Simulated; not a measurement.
# [AlF4]-: inputs that go wrong

2 inputs were typed for [AlF4]-. Each is run as it stands; the log then has to tell whether the result can be used.

Method: the settings change from run to run; program: unnamed code, Gaussian basis.

## Step 1: The relaxed structure

An earlier r2SCAN-D4/def2-SVPD relaxation fixed the geometry.

5 atoms, charge -1, spin multiplicity 1.

Atoms are counted from 1 here; the program's logs count them from 0.

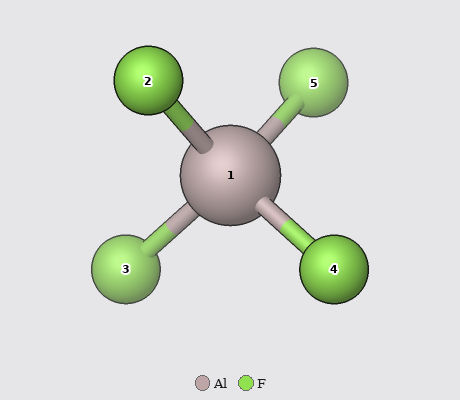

The geometry (aluminium light grey, fluorine green); atoms are numbered from 1 in the order of the file.

## Step 2: Try 1

in.yaml

```yaml
crystal:
  periodic: [false, false, false]
  atoms:
    - {symbol: Al, position_ang: [0.000004, -0.000004, -0.000003]}
    - {symbol: F, position_ang: [0.010774, -0.018090, 1.712339]}
    - {symbol: F, position_ang: [1.611008, 0.010588, -0.580611]}
    - {symbol: F, position_ang: [-0.814663, 1.401808, -0.551186]}
    - {symbol: F, position_ang: [-0.807121, -1.394303, -0.580549]}
basis:
  gaussian: {orbitals: def2-TZVPPP, nuclear_model: gaussian}
total_charge: -1
magnetization: {spin_polarized: true, initial_magnetization: 0}
hamiltonian: {xc: {name: r2SCAN}, dispersion: rvv10}
scf: {omitted_lower_state_checks: [starts]}
```

On the command line:

```bash
$ dft run in.yaml --threads 4 --pin off --events-out ev --progress --plain --max-ram 3916MiB
```

What it wrote:

```text
Error: <dir> can't be read: No such file or directory (os error 2)
```

It took 0.05 s on 4 threads of Arm Neoverse V2, shared host.

What is wrong: Nothing was computed: the input was turned down at the start. The line that matters: «<dir> can't be read: No such file or directory (os error 2)» No basis of that name is known. Fix: name a listed orbital basis.

## Step 3: Try 2

in.yaml

```yaml
crystal:
  periodic: [false, false, false]
  atoms:
    - {symbol: Al, position_ang: [0.000004, -0.000004, -0.000003]}
    - {symbol: F, position_ang: [0.010774, -0.018090, 1.712339]}
    - {symbol: F, position_ang: [1.611008, 0.010588, -0.580611]}
    - {symbol: F, position_ang: [-0.814663, 1.401808, -0.551186]}
    - {symbol: F, position_ang: [-0.807121, -1.394303, -0.580549]}
basis:
  gaussian: {orbitals: x2c-TZVPPall}
total_charge: -2
magnetization: {spin_polarized: true, initial_magnetization: 1}
hamiltonian: {xc: {name: TPSS}, dispersion: d3bjatm, pseudopotentials: {relativity: none}}
scf: {lower_state_search: off}
```

Same command.

What it wrote:

```text
Error: YAML parse error: error: line 13 column 19: hamiltonian.xc: no functional is named "TPSS"; the names, which are not case-sensitive, are SVWN5, SPW92, PBE, PBE0, PBEsol, revPBE, revPBE0, RPBE, rPW86-PBE, HSE06, wPBEh, LC-wPBE, HISS, HF, BLYP, B3LYP, B3LYP5, BHLYP, CAM-B3LYP, r2SCAN, r2SCANh, r2SCAN0, r2SCAN50, B97, wB97, wB97X, wB97X-V, B97M-V, wB97M-V, B2PLYP, B2GP-PLYP, PBE0-DH, PBE-QIDH
  --> <input>:13:19
   |
11 | total_charge: -2
12 | magnetization: {spin_polarized: true, initial_magnetization: 1}
13 | hamiltonian: {xc: {name: TPSS}, dispersion: d3bjatm, pseudopotentials: {relativity:…
   |                   ^ hamiltonian.xc: no functional is named "TPSS"; the names, which are not case-sensitive, are SVWN5, SPW92, PBE, PBE0, PBEsol, revPBE, revPBE0, RPBE, rPW86-PBE, HSE06, wPBEh, LC-wPBE, HISS, HF, BLYP, B3LYP, B3LYP5, BHLYP, CAM-B3LYP, r2SCAN, r2SCANh, r2SCAN0, r2SCAN50, B97, wB97, wB97X, wB97X-V, B97M-V, wB97M-V, B2PLYP, B2GP-PLYP, PBE0-DH, PBE-QIDH
14 | scf: {lower_state_search: off}
   |
```

Wall time 0.05 s (4 threads of Arm Neoverse V2, shared host).

Diagnosis: Refused before any calculation. The method's name isn't one that the program takes here. It also asks for charge -2 and multiplicity 2, another species or state than the molecule above. Fix: name a functional that the program knows, and set charge and spin to those of the species named.

## Step 4: Summary

```
try               level    ended                                                    cause    time
  1  r2SCAN/def2-TZVPPP  refused                           no basis of that name is known  0.05 s
  2   TPSS/x2c-TZVPPall  refused  the method's name isn't one that the program takes here  0.05 s
```

In words: 2 refused. A refusal costs next to no computing time.
